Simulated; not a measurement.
**S on Ti(0001): change of the work function**

How does S on the hcp site change the work function of Ti(0001) as the layer fills?

Main program and level: unnamed code; plane-wave DFT, PBE, built-in PAW, in the first sound run; inputs show where later runs differ.

## 1. Set-up

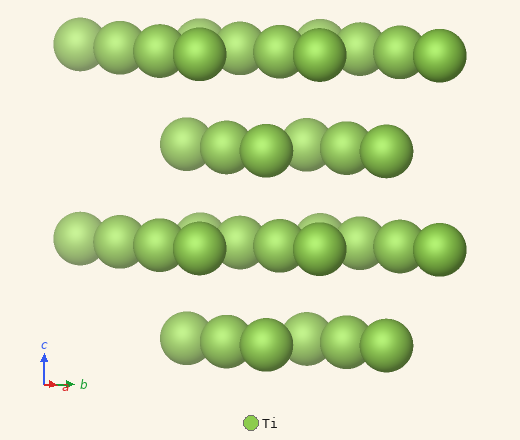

The cell as given, from the side, with the c axis up (titanium green). 3×2×1 cells are drawn. Some periodic images of atoms are drawn too.

The cell holds 4 atoms: 4 Ti. Its edges and angles: a = 2.950 Å, b = 2.950 Å, c = 25.027 Å, α = 90.0°, β = 90.0°, γ = 60.0°. Vacuum lies along c.

As a file:

```cif
data_structure
_symmetry_space_group_name_H-M 'P 1'
_symmetry_Int_Tables_number 1
_cell_length_a 2.9500
_cell_length_b 2.9500
_cell_length_c 25.0269
_cell_angle_alpha 90.000
_cell_angle_beta 90.000
_cell_angle_gamma 60.000
_cell_volume 188.62
loop_
_atom_site_label
_atom_site_type_symbol
_atom_site_fract_x
_atom_site_fract_y
_atom_site_fract_z
_atom_site_occupancy
Ti1 Ti 0.66667 0.66667 0.35961 1
Ti2 Ti 0.00000 0.00000 0.45320 1
Ti3 Ti 0.66667 0.66667 0.54680 1
Ti4 Ti 0.00000 0.00000 0.64039 1
```

## 2. The clean slab

The bare slab comes first, as the zero from which every change is counted. The two lowest layers are held at bulk places and the upper ones relax. The dipole correction removes the false field that a one-sided slab makes across the periodic vacuum, so each face gets a flat vacuum level of its own.

input.yaml reads:

```yaml
crystal:
  lattice:
    - [2.95, 0.0, 0.0]
    - [1.475, 2.5547749412, 0.0]
    - [0.0, 0.0, 25.0269]
  atoms:
    - { symbol: Ti, position: [0.6666666667, 0.6666666667, 0.3596130564] }
    - { symbol: Ti, position: [0.0, 0.0, 0.4532043521] }
    - { symbol: Ti, position: [0.6666666667, 0.6666666667, 0.5467956479] }
    - { symbol: Ti, position: [0.0, 0.0, 0.6403869436] }
kpoints:
  mp_grid: { grid: [12, 12, 1] }
hamiltonian:
  xc: pbe
scf:
  occupations: { method: fermi_dirac, width: 0.1 }
  convergence: { dr2_threshold: 1.0e-08 }
efield:
  axis: 3
  dipole_correction: true
  ramp_position: 0.97
  ramp_width: 0.06
relax:
  f_tol: 0.02
  max_steps: 60
  constraints: [{ sites: [0, 1] }]
output:
  write_potential: true
  write_density: true
  volumetric_format: npy
```

Command:

```sh
$ dft run input.yaml --threads 4 --pin off --max-ram 12288MiB --backend cpu --events-out ev --progress --plain --runs-dir out
```

Numbers of over 12 decimals in the logs are rounded to 6 here.

Output:

```text
Engine: dft, aarch64-unknown-linux-gnu
Pseudopotentials: kind: paw
Pseudopotential: Ti, paw, valence charge 12, recommended cutoff 420 eV (normal), Ti.paw
Functional definition: PBE
  parameter kappa = 0.804
  parameter beta = 0.066725
  exchange = pbe_x(kappa = kappa, mu = beta*pi^2/3)
  correlation = pbe_c(beta = beta)
Crystal: 4 atoms, lattice volume = 188.617 Å³
Basis set: ecut = 420 eV, 3611 PW (Γ), exchange–correlation on 40×40×360 points (8 copies of the dense FFT grid, shifted against one another)
Bands: 29, of which v1, the nominal top of the filled ones, is band 24 counted from 1 (23 counted from 0)
Symmetry: 6 space group operations
k-points: 19 of 144 (time reversal used)
Non-local potential: Ti, projectors of the file, l = 0: 3, l = 1: 2, l = 2: 3, l = 3: 1
PAW form: soft (Blöchl's): semilocal exchange-correlation on the pseudo side does not see the compensation charge
PAW one-centre angular grid: Ti, 590 points (default); XC on 64 Gauss nodes
Initial density: superposition of atomic densities (neutral atoms: chi_scale 0, normalization atom), corrected by the library's trained network
Initial wavefunctions: pseudopotential atomic-orbital guess
Functional: x = pbe(κ = 0.804, μ = 0.219515), c = pbe(β = 0.066725)
SCF iter   1: F=—  HF=-9996.827743 eV  |F-HF|=—  |Δ(HF+E_count)|=         —  Δρ=6.22e-3  dr2=3.89e-1  ethr=1.77e-3  p=0.000 e·Å  D=5.72e-14 V/Å  ΔV_dip=-0.00 eV  dr2_dipole=9.47e-6  V_vac-E_F(+/−)=4.09/4.09 eV  ⟨swp⟩=7.0  Hψ=5629  notcnv=0
efield: sawtooth ramp at fractional position 0.9700 (set: `efield.ramp_position`, or a place that a band, a saddle search or an elastic batch's reference lends), width 0.0600; the density the first Hamiltonian is built on has a dipole p = 0.000 e·Å; the dipole correction subtracts the counter field D = 5.72e-14 V/Å, which shifts the + side's vacuum level by -0.00 eV against the − side's; the planar-averaged density in the ramp window peaks in size at 3.0e-5 e/Å³
automatic band count: the SCF goes on with 34 bands, as 29 were too few: the levels above may hold too much charge
preconditioner: auto → LDOS  [metal: Δε(μ)=0.033 eV  Ē_g=2.762 eV  σ=0.100 eV  W_gap=0.08  n_scr=16 (ndim 8)  ℏωp=10.8 eV  f_vac=0.550  D(μ)=8.41/eV (n_scr^D=88)  β→1.0]
SCF iter   2: F=—  HF=-9996.820566 eV  |F-HF|=—  |Δ(HF+E_count)|=   7.18e-3  Δρ=2.07e-3  dr2=1.66e-2  ethr=8.11e-4  p=-0.000 e·Å  D=-3.83e-5 V/Å  ΔV_dip=0.00 eV  dr2_dipole=2.48e-6  V_vac-E_F(+/−)=4.36/4.36 eV  ⟨swp⟩=1.9  Hψ=850  notcnv=0
SCF iter   3: F=—  HF=-9996.820324 eV  |F-HF|=—  |Δ(HF+E_count)|=   2.43e-4  Δρ=7.15e-4  dr2=2.59e-3  ethr=3.45e-5  p=-0.000 e·Å  D=-4.47e-5 V/Å  ΔV_dip=0.00 eV  dr2_dipole=9.85e-8  V_vac-E_F(+/−)=4.36/4.36 eV  ⟨swp⟩=2.1  Hψ=828  notcnv=0
SCF iter   4: F=—  HF=-9996.820197 eV  |F-HF|=—  |Δ(HF+E_count)|=   1.27e-4  Δρ=1.83e-4  dr2=7.43e-5  ethr=5.40e-6  p=-0.000 e·Å  D=-7.22e-6 V/Å  ΔV_dip=0.00 eV  dr2_dipole=6.13e-7  V_vac-E_F(+/−)=4.39/4.39 eV  ⟨swp⟩=2.0  Hψ=788  notcnv=0
SCF iter   5: F=—  HF=-9996.820294 eV  |F-HF|=—  |Δ(HF+E_count)|=   9.74e-5  Δρ=1.05e-4  dr2=4.27e-5  ethr=1.55e-7  p=-0.000 e·Å  D=-6.02e-6 V/Å  ΔV_dip=0.00 eV  dr2_dipole=2.14e-9  V_vac-E_F(+/−)=4.40/4.40 eV  ⟨swp⟩=3.4  Hψ=1271  notcnv=0
SCF iter   6: F=—  HF=-9996.820299 eV  |F-HF|=—  |Δ(HF+E_count)|=   5.17e-6  Δρ=3.45e-5  dr2=6.91e-6  ethr=8.90e-8  p=0.000 e·Å  D=5.34e-6 V/Å  ΔV_dip=-0.00 eV  dr2_dipole=4.49e-12  V_vac-E_F(+/−)=4.41/4.41 eV  ⟨swp⟩=2.2  Hψ=859  notcnv=0
SCF iter   7: F=—  HF=-9996.820326 eV  |F-HF|=—  |Δ(HF+E_count)|=   2.63e-5  Δρ=9.73e-6  dr2=2.31e-7  ethr=1.44e-8  p=0.000 e·Å  D=4.34e-6 V/Å  ΔV_dip=-0.00 eV  dr2_dipole=2.61e-10  V_vac-E_F(+/−)=4.41/4.41 eV  ⟨swp⟩=1.5  Hψ=670  notcnv=0
SCF iter   8: F=—  HF=-9996.820326 eV  |F-HF|=—  |Δ(HF+E_count)|=   3.11e-7  Δρ=4.96e-6  dr2=7.05e-8  ethr=4.82e-10  p=0.000 e·Å  D=3.41e-6 V/Å  ΔV_dip=-0.00 eV  dr2_dipole=1.15e-11  V_vac-E_F(+/−)=4.41/4.41 eV  ⟨swp⟩=3.0  Hψ=1249  notcnv=0
SCF iter   9: F=-9996.820326 eV  HF=-9996.820326 eV  |F-HF|=4.66e-9  |Δ(HF+E_count)|=   1.10e-8  Δρ=1.31e-6  dr2=3.16e-9  ethr=2.08e-11  p=0.000 e·Å  D=1.86e-6 V/Å  ΔV_dip=-0.00 eV  dr2_dipole=2.64e-11  V_vac-E_F(+/−)=4.41/4.41 eV  ⟨swp⟩=7.9  Hψ=4145  notcnv=0
SCF 1 converged in 9 iterations: F = -9996.820326 eV  dr2 = 3.16e-9
  greatest PAW one-centre occupation: 0.999 electrons in one spin orbital (limit 2), on the Ti atom at site 2 (counted from 0), in its partial waves of l = 0
relax step   1: F+E_penalty+E_count = -9996.82032589 eV  Δ(F+E_penalty+E_count) = +0.000e0 eV  max|allowed force component| = 6.136e-1 eV/Å  Δτ_max = 0.0000 Å  (9 SCF iters, accepted)
Bands: 34, of which v1, the nominal top of the filled ones, is band 24 counted from 1 (23 counted from 0)
Initial density: handed on by an earlier stage of this run
Initial wavefunctions: those handed on with the density
SCF iter   1: F=—  HF=-9997.020719 eV  |F-HF|=—  |Δ(HF+E_count)|=         —  Δρ=1.54e-2  dr2=3.23e0  ethr=3.10e-3  p=0.000 e·Å  D=6.90e-7 V/Å  ΔV_dip=-0.00 eV  dr2_dipole=2.03e-1  V_vac-E_F(+/−)=4.45/4.45 eV  ⟨swp⟩=4.8  Hψ=1854  notcnv=0
efield: sawtooth ramp at fractional position 0.9700 (set: `efield.ramp_position`, or a place that a band, a saddle search or an elastic batch's reference lends), width 0.0600; the density the first Hamiltonian is built on has a dipole p = 0.000 e·Å; the dipole correction subtracts the counter field D = 6.90e-7 V/Å, which shifts the + side's vacuum level by -0.00 eV against the − side's; the planar-averaged density in the ramp window peaks in size at 8.7e-6 e/Å³
preconditioner: auto → LDOS  [metal: Δε(μ)=0.006 eV  Ē_g=2.864 eV  σ=0.100 eV  W_gap=0.02  n_scr=16 (ndim 8)  ℏωp=10.8 eV  f_vac=0.560  D(μ)=7.32/eV (n_scr^D=62)  β→1.0]
SCF iter   2: F=—  HF=-9996.896701 eV  |F-HF|=—  |Δ(HF+E_count)|=   1.24e-1  Δρ=7.26e-3  dr2=5.18e-1  ethr=3.10e-3  p=0.018 e·Å  D=1.74e-2 V/Å  ΔV_dip=-0.44 eV  dr2_dipole=8.81e-2  V_vac-E_F(+/−)=4.00/4.43 eV  ⟨swp⟩=2.1  Hψ=1128  notcnv=0
SCF iter   3: F=—  HF=-9996.864918 eV  |F-HF|=—  |Δ(HF+E_count)|=   3.18e-2  Δρ=2.42e-3  dr2=6.44e-2  ethr=1.08e-3  p=0.007 e·Å  D=6.93e-3 V/Å  ΔV_dip=-0.17 eV  dr2_dipole=1.04e-2  V_vac-E_F(+/−)=4.26/4.43 eV  ⟨swp⟩=2.1  Hψ=988  notcnv=0
SCF iter   4: F=—  HF=-9996.859779 eV  |F-HF|=—  |Δ(HF+E_count)|=   5.14e-3  Δρ=9.85e-4  dr2=8.07e-3  ethr=1.34e-4  p=0.007 e·Å  D=6.69e-3 V/Å  ΔV_dip=-0.17 eV  dr2_dipole=2.47e-3  V_vac-E_F(+/−)=4.26/4.43 eV  ⟨swp⟩=2.1  Hψ=974  notcnv=0
SCF iter   5: F=—  HF=-9996.859571 eV  |F-HF|=—  |Δ(HF+E_count)|=   2.08e-4  Δρ=1.72e-4  dr2=9.56e-5  ethr=1.68e-5  p=0.006 e·Å  D=5.68e-3 V/Å  ΔV_dip=-0.14 eV  dr2_dipole=1.68e-5  V_vac-E_F(+/−)=4.29/4.43 eV  ⟨swp⟩=1.9  Hψ=759  notcnv=0
SCF iter   6: F=—  HF=-9996.859598 eV  |F-HF|=—  |Δ(HF+E_count)|=   2.75e-5  Δρ=9.00e-5  dr2=6.59e-5  ethr=1.99e-7  p=0.005 e·Å  D=5.13e-3 V/Å  ΔV_dip=-0.13 eV  dr2_dipole=5.10e-6  V_vac-E_F(+/−)=4.30/4.43 eV  ⟨swp⟩=2.3  Hψ=888  notcnv=0
SCF iter   7: F=—  HF=-9996.859606 eV  |F-HF|=—  |Δ(HF+E_count)|=   8.13e-6  Δρ=5.04e-5  dr2=8.15e-6  ethr=1.37e-7  p=0.005 e·Å  D=4.68e-3 V/Å  ΔV_dip=-0.12 eV  dr2_dipole=1.85e-6  V_vac-E_F(+/−)=4.31/4.43 eV  ⟨swp⟩=1.7  Hψ=678  notcnv=0
SCF iter   8: F=—  HF=-9996.859637 eV  |F-HF|=—  |Δ(HF+E_count)|=   3.11e-5  Δρ=1.65e-5  dr2=1.25e-6  ethr=1.70e-8  p=0.005 e·Å  D=4.37e-3 V/Å  ΔV_dip=-0.11 eV  dr2_dipole=3.61e-8  V_vac-E_F(+/−)=4.32/4.43 eV  ⟨swp⟩=2.5  Hψ=1020  notcnv=0
SCF iter   9: F=—  HF=-9996.859637 eV  |F-HF|=—  |Δ(HF+E_count)|=   1.30e-7  Δρ=6.35e-6  dr2=1.45e-7  ethr=2.60e-9  p=0.004 e·Å  D=4.27e-3 V/Å  ΔV_dip=-0.11 eV  dr2_dipole=6.59e-9  V_vac-E_F(+/−)=4.32/4.43 eV  ⟨swp⟩=2.1  Hψ=814  notcnv=0
SCF iter  10: F=—  HF=-9996.859637 eV  |F-HF|=—  |Δ(HF+E_count)|=   2.23e-8  Δρ=1.77e-6  dr2=1.75e-8  ethr=3.01e-10  p=0.004 e·Å  D=4.25e-3 V/Å  ΔV_dip=-0.11 eV  dr2_dipole=1.63e-9  V_vac-E_F(+/−)=4.32/4.43 eV  ⟨swp⟩=2.6  Hψ=940  notcnv=0
SCF iter  11: F=-9996.859637 eV  HF=-9996.859637 eV  |F-HF|=8.57e-10  |Δ(HF+E_count)|=   7.38e-9  Δρ=6.03e-7  dr2=2.44e-9  ethr=2.08e-11  p=0.004 e·Å  D=4.24e-3 V/Å  ΔV_dip=-0.11 eV  dr2_dipole=4.98e-10  V_vac-E_F(+/−)=4.32/4.43 eV  ⟨swp⟩=9.3  Hψ=3722  notcnv=0
SCF 2 converged in 11 iterations: F = -9996.859637 eV  dr2 = 2.44e-9
  greatest PAW one-centre occupation: 0.999 electrons in one spin orbital (limit 2), on the Ti atom at site 1 (counted from 0), in its partial waves of l = 0
relax step   2: F+E_penalty+E_count = -9996.85963747 eV  Δ(F+E_penalty+E_count) = -3.931e-2 eV  max|allowed force component| = 4.318e-1 eV/Å  Δτ_max = 0.1956 Å  (11 SCF iters, accepted)
iter 1 solved again at ethr=1.59e-3 eV; its pass at ethr=3.10e-3 eV (dr2=7.66e-1 eV) is discarded
SCF iter   1: F=—  HF=-9996.908496 eV  |F-HF|=—  |Δ(HF+E_count)|=         —  Δρ=7.69e-3  dr2=8.62e-1  ethr=1.59e-3  p=0.004 e·Å  D=4.24e-3 V/Å  ΔV_dip=-0.11 eV  dr2_dipole=4.10e-2  V_vac-E_F(+/−)=4.31/4.42 eV  ⟨swp⟩=1.0  Hψ=2302  notcnv=0
efield: sawtooth ramp at fractional position 0.9700 (set: `efield.ramp_position`, or a place that a band, a saddle search or an elastic batch's reference lends), width 0.0600; the density the first Hamiltonian is built on has a dipole p = 0.004 e·Å; the dipole correction subtracts the counter field D = 4.24e-3 V/Å, which shifts the + side's vacuum level by -0.11 eV against the − side's; the planar-averaged density in the ramp window peaks in size at 7.3e-6 e/Å³
preconditioner: auto → LDOS  [metal: Δε(μ)=0.012 eV  Ē_g=2.791 eV  σ=0.100 eV  W_gap=0.03  n_scr=16 (ndim 8)  ℏωp=10.8 eV  f_vac=0.555  D(μ)=7.84/eV (n_scr^D=74)  β→1.0]
SCF iter   2: F=—  HF=-9996.881424 eV  |F-HF|=—  |Δ(HF+E_count)|=   2.71e-2  Δρ=3.90e-3  dr2=1.36e-1  ethr=1.59e-3  p=-0.001 e·Å  D=-1.03e-3 V/Å  ΔV_dip=0.03 eV  dr2_dipole=2.98e-5  V_vac-E_F(+/−)=4.46/4.44 eV  ⟨swp⟩=2.1  Hψ=803  notcnv=0
SCF iter   3: F=—  HF=-9996.876836 eV  |F-HF|=—  |Δ(HF+E_count)|=   4.59e-3  Δρ=1.02e-3  dr2=7.96e-3  ethr=2.84e-4  p=0.001 e·Å  D=1.33e-3 V/Å  ΔV_dip=-0.03 eV  dr2_dipole=4.47e-4  V_vac-E_F(+/−)=4.39/4.43 eV  ⟨swp⟩=2.0  Hψ=893  notcnv=0
SCF iter   4: F=—  HF=-9996.876294 eV  |F-HF|=—  |Δ(HF+E_count)|=   5.42e-4  Δρ=2.15e-4  dr2=1.88e-4  ethr=1.66e-5  p=0.001 e·Å  D=1.32e-3 V/Å  ΔV_dip=-0.03 eV  dr2_dipole=4.33e-5  V_vac-E_F(+/−)=4.39/4.43 eV  ⟨swp⟩=2.0  Hψ=779  notcnv=0
SCF iter   5: F=—  HF=-9996.876314 eV  |F-HF|=—  |Δ(HF+E_count)|=   2.03e-5  Δρ=8.59e-5  dr2=4.19e-5  ethr=3.92e-7  p=0.002 e·Å  D=1.54e-3 V/Å  ΔV_dip=-0.04 eV  dr2_dipole=6.00e-6  V_vac-E_F(+/−)=4.39/4.42 eV  ⟨swp⟩=2.3  Hψ=962  notcnv=0
SCF iter   6: F=—  HF=-9996.876353 eV  |F-HF|=—  |Δ(HF+E_count)|=   3.85e-5  Δρ=3.19e-5  dr2=6.27e-6  ethr=8.73e-8  p=0.002 e·Å  D=1.75e-3 V/Å  ΔV_dip=-0.04 eV  dr2_dipole=2.46e-7  V_vac-E_F(+/−)=4.38/4.42 eV  ⟨swp⟩=2.0  Hψ=789  notcnv=0
SCF iter   7: F=—  HF=-9996.876383 eV  |F-HF|=—  |Δ(HF+E_count)|=   3.04e-5  Δρ=1.32e-5  dr2=9.85e-7  ethr=1.31e-8  p=0.002 e·Å  D=1.88e-3 V/Å  ΔV_dip=-0.05 eV  dr2_dipole=1.33e-7  V_vac-E_F(+/−)=4.38/4.42 eV  ⟨swp⟩=2.1  Hψ=797  notcnv=0
SCF iter   8: F=—  HF=-9996.876384 eV  |F-HF|=—  |Δ(HF+E_count)|=   1.86e-7  Δρ=5.15e-6  dr2=2.26e-7  ethr=2.05e-9  p=0.002 e·Å  D=1.96e-3 V/Å  ΔV_dip=-0.05 eV  dr2_dipole=1.79e-8  V_vac-E_F(+/−)=4.37/4.42 eV  ⟨swp⟩=2.1  Hψ=829  notcnv=0
SCF iter   9: F=-9996.876384 eV  HF=-9996.876384 eV  |F-HF|=5.95e-9  |Δ(HF+E_count)|=   1.34e-8  Δρ=1.63e-6  dr2=7.68e-9  ethr=2.08e-11  p=0.002 e·Å  D=1.99e-3 V/Å  ΔV_dip=-0.05 eV  dr2_dipole=3.83e-10  V_vac-E_F(+/−)=4.37/4.42 eV  ⟨swp⟩=8.6  Hψ=4536  notcnv=0
SCF 3 converged in 9 iterations: F = -9996.876384 eV  dr2 = 7.68e-9
relax step   3: F+E_penalty+E_count = -9996.87638356 eV  Δ(F+E_penalty+E_count) = -1.675e-2 eV  max|allowed force component| = 1.190e-2 eV/Å  Δτ_max = 0.0899 Å  (9 SCF iters, accepted)
NSCF: frozen V_eff on 19 k-points
the band table was solved once a step of the walk had ended and its energy, with any forces and stress, was formed, with the checks that follow a solve (2893 applications of the Hamiltonian). They found nothing against the state; the energy, forces and stress were not computed again (output.eigenvalues in the input reference)
WARN: The input density's exchange-correlation potential varies sharply where the density is thin. Do not read a vacuum level from v_tot or v_xc, or from such a field of the output density. On a cell that repeats whose density bears no net charge and no dipole along the vacuum's axis use v_es (v_loc + v_h of the components); under efield.dipole_correction with no amplitude use v_es + v_field, which holds any external [...]
SCF converged after 9 iterations
Free energy (F): -9996.876384 eV
Harris-Foulkes:  -9996.876384 eV  (|F-HF|=5.95e-9)
Internal energy: -9996.623465 eV  (E = F + TS)
E sigma→0 (E₀):  -9996.749924 eV
Entropy (-TS):   -0.252919 eV (-63.230 meV/atom)
Fermi energy:    2.290332 eV
Dipole field:    D = 0.002018 V/Å  (p = 0.002104 e·Å, saw-weighted, corrected)
Work function:   Φ+ = 4.3729 eV   Φ− = 4.4234 eV
Levels:          The Fermi level and band energies are counted from a zero that moves with the ramp; work functions are not
--- Per-component energies (eV) ---
  E_band       = -1160.708086
  E_kinetic    = 1085.706683
  E_local      = -50168.131695  (includes V_loc(G=0)·N_el)
  E_nonlocal   = 34.277157
  E_hartree    = 24527.751569
  E_xc         = -386.964372
  E_vxc        = -483.802244  (∫ρ·V_xc dr)
  E_paw        = -4190.770097  (= ΣΔE_a)
  E_vpaw       = -684.249600  (= ΣTr[D̂ρ^β])
  E_aug_tail   = 0.000492  (compensation charges beyond the density's cutoff)
  E_efield     = 0.000002  (sawtooth field / dipole correction)
  E_vefield    = 0.000915  (∫n·V_field dr)
  E_ewald      = 19101.506797
  E_smearing   = -0.252919  (= −TS)
  E_closure    = -0.000000  (closes the sum)
  Σ components = -9996.876384   (vs F -9996.876384, Δ=0.00e0)
--- Forces (eV/Å), atoms counted from 1 ---
  atom   1  Ti     0.00000000     0.00000000     0.60717096
  atom   2  Ti     0.00000000    -0.00000000    -0.58698495
  atom   3  Ti     0.00000000     0.00000000    -0.00824482
  atom   4  Ti    -0.00000000    -0.00000000    -0.01190260
  max |Σ_I F_I| component: 3.86e-5 eV/Å
--- Band table (eV; the first three rows and the last of 19) ---
  k-point 0: bands = [... 20 lower, 2.0512, 2.2819, 2.7160, 2.7943, 2.9364, 2.9364, 3.0094, 3.0094, ... 6 higher]
  k-point 1: bands = [... 20 lower, 1.9894, 2.2496, 2.5399, 2.6448, 2.8456, 2.9373, 3.0405, 3.0898, ... 6 higher]
  k-point 2: bands = [... 20 lower, 1.7486, 2.0197, 2.1514, 2.4575, 2.5617, 2.7274, 3.0024, 3.2370, ... 6 higher]
  k-point 18: bands = [... 20 lower, 1.1279, 1.5089, 1.5929, 2.2386, 2.2466, 2.3803, 2.4174, 2.5706, ... 6 higher]
--- Relaxed structure (3 steps of the walk, 3 accepted, 0 SCFs on fresh bases) ---
  F+E_penalty+E_count = -9996.87638356 eV   max|allowed force component| = 1.190e-2 eV/Å
  atoms:
    - { symbol: Ti, position: [0.666667, 0.666667, 0.3596130564] }
    - { symbol: Ti, position: [0.0, 0.0, 0.4532043521] }
    - { symbol: Ti, position: [0.666667, 0.666667, 0.549513] }
    - { symbol: Ti, position: [0, 0, 0.636167] }
```

Run time: 10 s. Hardware: 4 threads of Arm Neoverse V1, shared host; peak memory 0.51 GiB; 39 s of CPU time.

The steps of the relaxation:

```
step  energy less that of the first step (eV)  largest force component (eV/Å)
   1                                   0.0000                          0.6136
   2                                  -0.0393                          0.4318
   3                                  -0.0561                          0.0119
```

The run keeps the 6 symmetry operations that it works with, so distortions that break them were not tested.

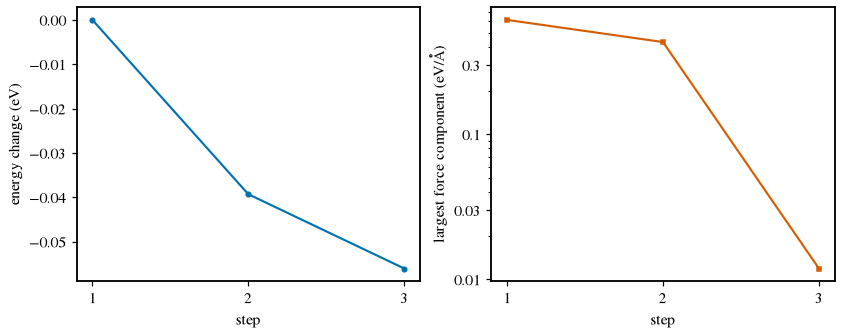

Energy and largest force along the relaxation.

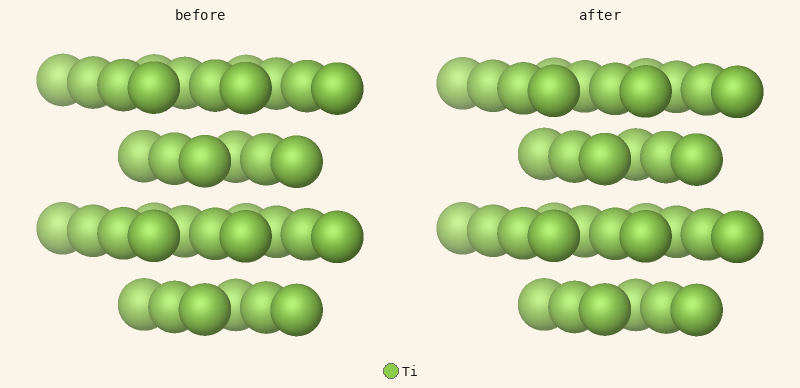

Before and after, at one scale.

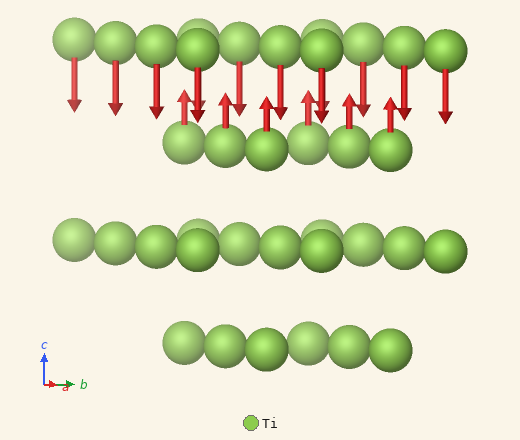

Displacements in the relaxation, exaggerated; the longest in the cell stands for 0.11 Å. 3×2×1 cells are drawn. Some periodic images of atoms are drawn too.

The atoms that moved most (Å):

```
atom     dx     dy      dz  length
 Ti4  0.000  0.000  -0.106   0.106
 Ti3  0.000  0.000   0.068   0.068
```

The relaxed structure:

```xyz
4
Lattice="2.9500 0.0000 0.0000 1.4750 2.5548 0.0000 0.0000 0.0000 25.0269" Properties=species:S:1:pos:R:3
Ti    2.9500    1.7032    9.0000
Ti    0.0000    0.0000   11.3423
Ti    2.9500    1.7032   13.7526
Ti    0.0000    0.0000   15.9213
```

Numbers from this step:

- energy at zero smearing: -9996.7499 eV
- work function, upper face: 4.373 eV
- work function, lower face: 4.423 eV
- dipole along the normal: 0.002104 e·Å
- step between the vacuum levels: -0.05051 eV

(Continued in part 2 of 5.)

[Logs are printed without paths, hosts, clocks, repeated set-up lines and the standing remarks that a program may print on its own settings, such as how far it seeks lower states.]

[Hosts, paths, dates, database ids (printed as entryN), source tags and the programs' standing remarks are cut or masked in the printed files.]

[Maps of the electrostatic potential energy from the program leave out the sawtooth potential of an applied field or a dipole correction, so their vacuum need not be flat; planar profiles and work functions include it.]
